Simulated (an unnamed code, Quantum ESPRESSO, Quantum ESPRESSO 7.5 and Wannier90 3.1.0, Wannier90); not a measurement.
# Ballistic channels from Wannier functions: straight Ti chain, spacing 2.30 Å

Wanted: localised orbitals and the quantum conductance of this wire: straight Ti chain, spacing 2.30 Å.

Calculated with Quantum ESPRESSO 7.5 and Wannier90 3.1.0; plane-wave DFT, PBE, GBRV ultrasoft pseudopotentials (cross-check by the unnamed code with PAW datasets).

## (1) The starting structure

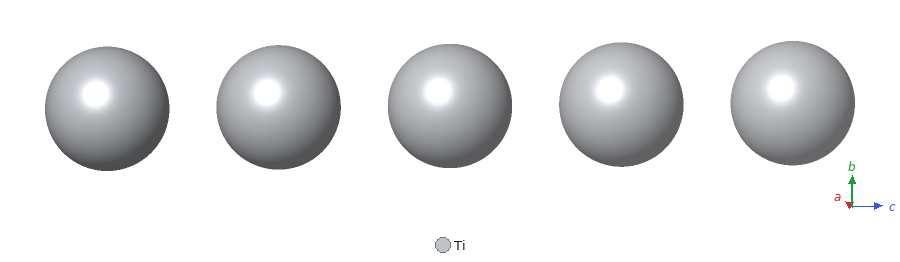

Start, viewed from the side, with the c axis across the page; titanium light grey. 1×1×4 cells are drawn. Some periodic images of atoms are drawn too.

The cell holds 1 atom: 1 Ti. Cell: a = 8.000 Å, b = 8.000 Å, c = 2.300 Å, α = 90.0°, β = 90.0°, γ = 90.0°. Vacuum lies along a and b. The structure's axis is c.

## (2) Ground state

scf.in reads:

```
&control
  prefix = 'scf'
  outdir = './out'
  pseudo_dir = './pseudo'
  calculation = 'scf'
  tprnfor = .true.
/
&system
  ibrav = 0
  nat = 1
  ntyp = 1
  ecutwfc = 34
  ecutrho = 170
  occupations = 'smearing'
  smearing = 'mv'
  degauss = 0.005
/
&electrons
  conv_thr = 1e-07
  mixing_beta = 0.4
  electron_maxstep = 120
  mixing_mode = 'local-TF'
/
ATOMIC_SPECIES
  Ti  47.8670  ti_pbe_v1.4.uspp.F.UPF
CELL_PARAMETERS angstrom
  8.00000000000000 0.00000000000000 0.00000000000000
  0.00000000000000 8.00000000000000 0.00000000000000
  0.00000000000000 0.00000000000000 2.30000000000000
ATOMIC_POSITIONS crystal
  Ti  0.000000000000 0.000000000000 0.000000000000
K_POINTS automatic
  1 1 32 0 0 0
```

On the command line:

```bash
$ OMP_NUM_THREADS=1 mpirun -n 2 pw.x -nk 2 -in scf.in > scf.out
```

Log:

```text
Program PWSCF v.7.5 starts
[citation notice left out]

     Parallel version (MPI & OpenMP), running on       2 processor cores
     Number of MPI processes:                 2
     Threads/MPI process:                     1

     MPI processes distributed on     1 nodes
[...]
Current dimensions of program PWSCF are:
     Max number of different atomic species (ntypx) = 10
     Max number of k-points (npk) =  40000
     Max angular momentum in pseudopotentials (lmaxx) =  4
     Message from routine setup:
     using ibrav=0 with symmetry is DISCOURAGED, use correct ibrav instead

     K-points division:     npool     =       2
     Subspace diagonalization in iterative solution of the eigenvalue problem:
     a serial algorithm will be used

     G-vector sticks info
     --------------------
     sticks:   dense  smooth     PW     G-vecs:    dense   smooth      PW
     Sum        3093    2469    777                37111    26533    4769

     Using Slab Decomposition

     bravais-lattice index     =            0
     lattice parameter (alat)  =      15.1178  a.u.
     unit-cell volume          =     993.3548 (a.u.)^3
     number of atoms/cell      =            1
     number of atomic types    =            1
     number of electrons       =        12.00
     number of Kohn-Sham states=           10
     kinetic-energy cutoff     =      34.0000  Ry
     charge density cutoff     =     170.0000  Ry
     scf convergence threshold =      1.0E-07
     mixing beta               =       0.4000
     number of iterations used =            8  local-TF  mixing
     Exchange-correlation=  SLA  PW   PBX  PBC
                           (   1   4   3   4   0   0   0)

     celldm(1)=  15.117809  celldm(2)=   0.000000  celldm(3)=   0.000000
     celldm(4)=   0.000000  celldm(5)=   0.000000  celldm(6)=   0.000000

     crystal axes: (cart. coord. in units of alat)
               a(1) = (   1.000000   0.000000   0.000000 )
               a(2) = (   0.000000   1.000000   0.000000 )
               a(3) = (   0.000000   0.000000   0.287500 )

     reciprocal axes: (cart. coord. in units 2 pi/alat)
               b(1) = (  1.000000  0.000000  0.000000 )
               b(2) = (  0.000000  1.000000  0.000000 )
               b(3) = (  0.000000  0.000000  3.478261 )

     PseudoPot. # 1 for Ti read from file:
     ./pseudo/ti_pbe_v1.4.uspp.F.UPF
     Pseudo is Ultrasoft + core correction, Zval = 12.0
     Generated by new atomic code, or converted to UPF format
     Using radial grid of  851 points,  6 beta functions with:
                l(1) =   0
                l(2) =   0
                l(3) =   1
                l(4) =   1
                l(5) =   2
                l(6) =   2
     Q(r) pseudized with  6 coefficients,  rinner =    1.000   1.000   1.000
                                                       1.000   1.000

     atomic species   valence    mass     pseudopotential
     Ti               12.00    47.86700     Ti( 1.00)

     16 Sym. Ops., with inversion, found

   Cartesian axes

     site n.     atom                  positions (alat units)
         1        Ti     tau(   1) = (   0.0000000   0.0000000   0.0000000  )

     number of k points=    17  Marzari-Vanderbilt smearing, width (Ry)=  0.0050
                       cart. coord. in units 2pi/alat
        k(    1) = (   0.0000000   0.0000000   0.0000000), wk =   0.0625000
        k(    2) = (   0.0000000   0.0000000   0.1086957), wk =   0.1250000
        k(    3) = (   0.0000000   0.0000000   0.2173913), wk =   0.1250000
        k(    4) = (   0.0000000   0.0000000   0.3260870), wk =   0.1250000
        k(    5) = (   0.0000000   0.0000000   0.4347826), wk =   0.1250000
        k(    6) = (   0.0000000   0.0000000   0.5434783), wk =   0.1250000
        k(    7) = (   0.0000000   0.0000000   0.6521739), wk =   0.1250000
        k(    8) = (   0.0000000   0.0000000   0.7608696), wk =   0.1250000
        k(    9) = (   0.0000000   0.0000000   0.8695652), wk =   0.1250000
        k(   10) = (   0.0000000   0.0000000   0.9782609), wk =   0.1250000
[...]
k(   17) = (   0.0000000   0.0000000  -1.7391304), wk =   0.0625000

     Dense  grid:    37111 G-vectors     FFT dimensions: (  64,  64,  20)

     Smooth grid:    26533 G-vectors     FFT dimensions: (  60,  60,  18)

     Estimated max dynamical RAM per process >      81.24 MB

     Estimated total dynamical RAM >     153.42 MB

     Check: negative core charge=   -0.000006

     Initial potential from superposition of free atoms

     starting charge      11.0000, renormalised to      12.0000

     negative rho (up, down):  2.902E-03 0.000E+00
     Starting wfcs are   10 randomized atomic wfcs

     total cpu time spent up to now is        0.4 secs

     per-process dynamical memory:    27.0 Mb

     Self-consistent Calculation

     iteration #  1     ecut=    34.00 Ry     beta= 0.40
     Davidson diagonalization with overlap
     ethr =  1.00E-02,  avg # of iterations =  5.2

     negative rho (up, down):  1.380E-02 0.000E+00

     total cpu time spent up to now is        1.1 secs

     total energy              =    -119.02704682 Ry
     estimated scf accuracy    <       0.54561397 Ry

     iteration #  2     ecut=    34.00 Ry     beta= 0.40
[...]
negative rho (up, down):  2.485E-02 0.000E+00

[...]
total energy              =    -118.92962107 Ry
     estimated scf accuracy    <       0.21967101 Ry

     iteration #  3     ecut=    34.00 Ry     beta= 0.40
[...]
negative rho (up, down):  1.647E-02 0.000E+00

[...]
total energy              =    -118.98260150 Ry
     estimated scf accuracy    <       0.00792952 Ry

     iteration #  4     ecut=    34.00 Ry     beta= 0.40
[...]
negative rho (up, down):  9.864E-03 0.000E+00

[...]
total energy              =    -118.98353726 Ry
     estimated scf accuracy    <       0.00255654 Ry

     iteration #  5     ecut=    34.00 Ry     beta= 0.40
[...]
negative rho (up, down):  3.676E-03 0.000E+00

[...]
total energy              =    -118.98295764 Ry
     estimated scf accuracy    <       0.00169450 Ry

     iteration #  6     ecut=    34.00 Ry     beta= 0.40
[...]
negative rho (up, down):  3.438E-03 0.000E+00

[...]
total energy              =    -118.98319689 Ry
     estimated scf accuracy    <       0.00057638 Ry

     iteration #  7     ecut=    34.00 Ry     beta= 0.40
[...]
negative rho (up, down):  1.747E-03 0.000E+00

[...]
total energy              =    -118.98307918 Ry
     estimated scf accuracy    <       0.00036204 Ry

     iteration #  8     ecut=    34.00 Ry     beta= 0.40
[...]
negative rho (up, down):  1.658E-03 0.000E+00

[...]
total energy              =    -118.98317833 Ry
     estimated scf accuracy    <       0.00005226 Ry

     iteration #  9     ecut=    34.00 Ry     beta= 0.40
[...]
negative rho (up, down):  1.651E-03 0.000E+00

[...]
total energy              =    -118.98318985 Ry
     estimated scf accuracy    <       0.00004038 Ry

     iteration # 10     ecut=    34.00 Ry     beta= 0.40
[...]
negative rho (up, down):  1.642E-03 0.000E+00

[...]
total energy              =    -118.98320121 Ry
     estimated scf accuracy    <       0.00000750 Ry

     iteration # 11     ecut=    34.00 Ry     beta= 0.40
[...]
negative rho (up, down):  1.641E-03 0.000E+00

[...]
total energy              =    -118.98320239 Ry
     estimated scf accuracy    <       0.00000377 Ry

     iteration # 12     ecut=    34.00 Ry     beta= 0.40
[...]
negative rho (up, down):  1.641E-03 0.000E+00

[...]
total energy              =    -118.98320211 Ry
     estimated scf accuracy    <       0.00000127 Ry

     iteration # 13     ecut=    34.00 Ry     beta= 0.40
[...]
negative rho (up, down):  1.642E-03 0.000E+00

[...]
End of self-consistent calculation

          k = 0.0000 0.0000 0.0000 (  3285 PWs)   bands (ev):

   -58.3456 -34.8286 -34.8286 -32.8283  -3.9121  -2.3627  -1.4607  -1.3709
    -0.2612  -0.2612

          k = 0.0000 0.0000 0.1087 (  3321 PWs)   bands (ev):

   -58.3415 -34.8256 -34.8256 -32.8533  -3.8628  -2.3278  -1.4466  -1.3573
    -0.2626  -0.2626

          k = 0.0000 0.0000 0.2174 (  3304 PWs)   bands (ev):

   -58.3290 -34.8167 -34.8167 -32.9271  -3.7179  -2.2218  -1.4046  -1.3166
    -0.2722  -0.2722

          k = 0.0000 0.0000 0.3261 (  3284 PWs)   bands (ev):

   -58.3088 -34.8022 -34.8022 -33.0459  -3.4870  -2.0409  -1.3358  -1.2501
    -0.3035  -0.3034

          k = 0.0000 0.0000 0.4348 (  3288 PWs)   bands (ev):

   -58.2814 -34.7826 -34.7826 -33.2038  -3.1854  -1.7794  -1.2421  -1.1595
    -0.3769  -0.3768

          k = 0.0000 0.0000 0.5435 (  3308 PWs)   bands (ev):

   -58.2479 -34.7587 -34.7587 -33.3936  -2.8317  -1.4317  -1.1263  -1.0472
    -0.5099  -0.5099

[...]
the Fermi energy is    -1.3730 ev

!    total energy              =    -118.98320373 Ry
     estimated scf accuracy    <       0.00000007 Ry
     smearing contrib. (-TS)   =      -0.00003564 Ry
     internal energy E=F+TS    =    -118.98316809 Ry

     The total energy is F=E-TS. E is the sum of the following terms:
     one-electron contribution =    -173.20778972 Ry
     hartree contribution      =      84.13312712 Ry
     xc contribution           =     -17.98581562 Ry
     ewald contribution        =     -11.92268987 Ry

     convergence has been achieved in  13 iterations

     negative rho (up, down):  1.642E-03 0.000E+00

     Forces acting on atoms (cartesian axes, Ry/au):

     atom    1 type  1   force =     0.00000000    0.00000000    0.00000000

     Total force =     0.000000     Total SCF correction =     0.000000

[...]
=------------------------------------------------------------------------------=
   JOB DONE.
=------------------------------------------------------------------------------=
```

Wall time 7.9 s (2 MPI ranks of Arm Neoverse V2, shared host); peak memory 0.2 GiB.

Read from the output:

* free energy: -1618.8490 eV
* Fermi energy: -1.373 eV

The program's own clock; routines nest. Time by routine:

```
  routine  wall time (s)  calls
    PWSCF           7.33      1
electrons           6.84      1
  c_bands           3.15     13
  cegterg           2.93    117
    h_psi           2.49    436
     fftw           2.46   7252
 vloc_psi           2.31    436
  mix_rho           1.41     13
 sum_band           1.29     13
     ffts           0.78   1339
     newd           0.76     14
 init_run           0.32      1
 v_of_rho           0.29     14
   calbec           0.13    589
```

The run needed 13 iterations to bring the estimated error under 1e-07 Ry.

## (3) Full uniform mesh without symmetry

Wannier90 needs the states on a whole uniform mesh, listed point by point, without symmetry.

nscf.in reads:

```
&control
  prefix = 'nscf'
  outdir = './out'
  pseudo_dir = './pseudo'
  calculation = 'nscf'
/
&system
  ibrav = 0
  nat = 1
  ntyp = 1
  ecutwfc = 34
  ecutrho = 170
  occupations = 'smearing'
  smearing = 'mv'
  degauss = 0.005
  nosym = .true.
  noinv = .true.
  nbnd = 21
/
&electrons
  conv_thr = 1e-09
  mixing_beta = 0.4
  electron_maxstep = 120
  mixing_mode = 'local-TF'
  diago_full_acc = .true.
/
ATOMIC_SPECIES
  Ti  47.8670  ti_pbe_v1.4.uspp.F.UPF
CELL_PARAMETERS angstrom
  8.00000000000000 0.00000000000000 0.00000000000000
  0.00000000000000 8.00000000000000 0.00000000000000
  0.00000000000000 0.00000000000000 2.30000000000000
ATOMIC_POSITIONS crystal
  Ti  0.000000000000 0.000000000000 0.000000000000
K_POINTS crystal
16
  0.0000000000 0.0000000000 0.0000000000 0.0625
  0.0000000000 0.0000000000 0.0625000000 0.0625
  0.0000000000 0.0000000000 0.1250000000 0.0625
  0.0000000000 0.0000000000 0.1875000000 0.0625
  0.0000000000 0.0000000000 0.2500000000 0.0625
  0.0000000000 0.0000000000 0.3125000000 0.0625
  0.0000000000 0.0000000000 0.3750000000 0.0625
  0.0000000000 0.0000000000 0.4375000000 0.0625
  0.0000000000 0.0000000000 0.5000000000 0.0625
  0.0000000000 0.0000000000 0.5625000000 0.0625
  0.0000000000 0.0000000000 0.6250000000 0.0625
  0.0000000000 0.0000000000 0.6875000000 0.0625
  0.0000000000 0.0000000000 0.7500000000 0.0625
  0.0000000000 0.0000000000 0.8125000000 0.0625
  0.0000000000 0.0000000000 0.8750000000 0.0625
  0.0000000000 0.0000000000 0.9375000000 0.0625
```

On the command line:

```bash
$ cp -r out/scf.save out/nscf.save
$ cp out/scf.xml out/nscf.xml
$ OMP_NUM_THREADS=1 mpirun -n 2 pw.x -nk 1 -in nscf.in > nscf.out
```

Log:

```text
[banner, memory and clock lines left out]
Program PWSCF v.7.5 starts
[citation notice left out]

[...]
bravais-lattice index     =            0
     lattice parameter (alat)  =      15.1178  a.u.
     unit-cell volume          =     993.3548 (a.u.)^3
     number of atoms/cell      =            1
     number of atomic types    =            1
     number of electrons       =        12.00
     number of Kohn-Sham states=           21
     kinetic-energy cutoff     =      34.0000  Ry
     charge density cutoff     =     170.0000  Ry
     Exchange-correlation=  SLA  PW   PBX  PBC
                           (   1   4   3   4   0   0   0)

[...]
PseudoPot. # 1 for Ti read from file:
     ./pseudo/ti_pbe_v1.4.uspp.F.UPF
     Pseudo is Ultrasoft + core correction, Zval = 12.0
     Generated by new atomic code, or converted to UPF format
     Using radial grid of  851 points,  6 beta functions with:
                l(1) =   0
                l(2) =   0
                l(3) =   1
                l(4) =   1
                l(5) =   2
                l(6) =   2
     Q(r) pseudized with  6 coefficients,  rinner =    1.000   1.000   1.000
                                                       1.000   1.000

     atomic species   valence    mass     pseudopotential
     Ti               12.00    47.86700     Ti( 1.00)

     No symmetry found

[...]
number of k points=    16  Marzari-Vanderbilt smearing, width (Ry)=  0.0050
[...]
Dense  grid:    37111 G-vectors     FFT dimensions: (  64,  64,  20)

     Smooth grid:    26533 G-vectors     FFT dimensions: (  60,  60,  18)

     Check: negative core charge=   -0.000006

     The potential is recalculated from file :
     ./out/nscf.save/charge-density

     negative rho (up, down):  1.642E-03 0.000E+00
     Starting wfcs are   10 randomized atomic wfcs +   11 random wfcs

     Band Structure Calculation
     Davidson diagonalization with overlap

     ethr =  8.33E-12,  avg # of iterations = 38.9

     End of band structure calculation

          k = 0.0000 0.0000 0.0000 (  3285 PWs)   bands (ev):

   -58.3473 -34.8300 -34.8300 -32.8306  -3.9139  -2.3645  -1.4622  -1.3720
    -0.2620  -0.2620   1.6341   2.5494   2.6103   2.6103   4.0592   4.0592
     4.4342   4.7890   7.6622   7.6622   8.6994

          k = 0.0000 0.0000 0.2174 (  3304 PWs)   bands (ev):

   -58.3307 -34.8181 -34.8181 -32.9294  -3.7197  -2.2236  -1.4060  -1.3178
    -0.2731  -0.2731   1.7404   2.4765   2.4765   2.6478   4.2149   4.2149
     4.5253   4.8972   7.8301   7.8301   8.7828

[...]
the Fermi energy is    -1.3481 ev
     (compare with:    -1.3730 eV, computed in scf)

[...]
```

Wall time 6 s (2 MPI ranks); peak memory 0.1 GiB; 12 s of CPU time.

Numbers from this step:

| Property | Result |
| --- | --- |
| Fermi energy | -1.348 eV |

The program's own clock; routines nest. Time by routine:

| routine | wall time (s) | calls |
| --- | --- | --- |
| PWSCF | 5.48 | 1 |
| electrons | 5.26 | 1 |
| c_bands | 5.26 | 1 |
| cegterg | 5.04 | 38 |
| h_psi | 3.72 | 677 |
| vloc_psi | 3.51 | 677 |
| fftw | 3.23 | 14398 |
| cdiaghg | 0.26 | 639 |
| init_run | 0.14 | 1 |
| h_psi:calbec | 0.11 | 677 |
| calbec | 0.1 | 677 |
| s_psi | 0.09 | 677 |
| add_vuspsi | 0.09 | 677 |
| newd | 0.06 | 1 |

(Part 1 of 5 ends here.)

[Logs are printed without paths, hosts, clocks, repeated set-up lines and the standing remarks that a program may print on its own settings, such as how far it seeks lower states.]

[Hosts, paths, dates, database ids (printed as entryN), source tags and the programs' standing remarks are cut or masked in the printed files.]

[Maps of the electrostatic potential energy from the unnamed code leave out the sawtooth potential of an applied field or a dipole correction, so their vacuum need not be flat; planar profiles and work functions include it.]
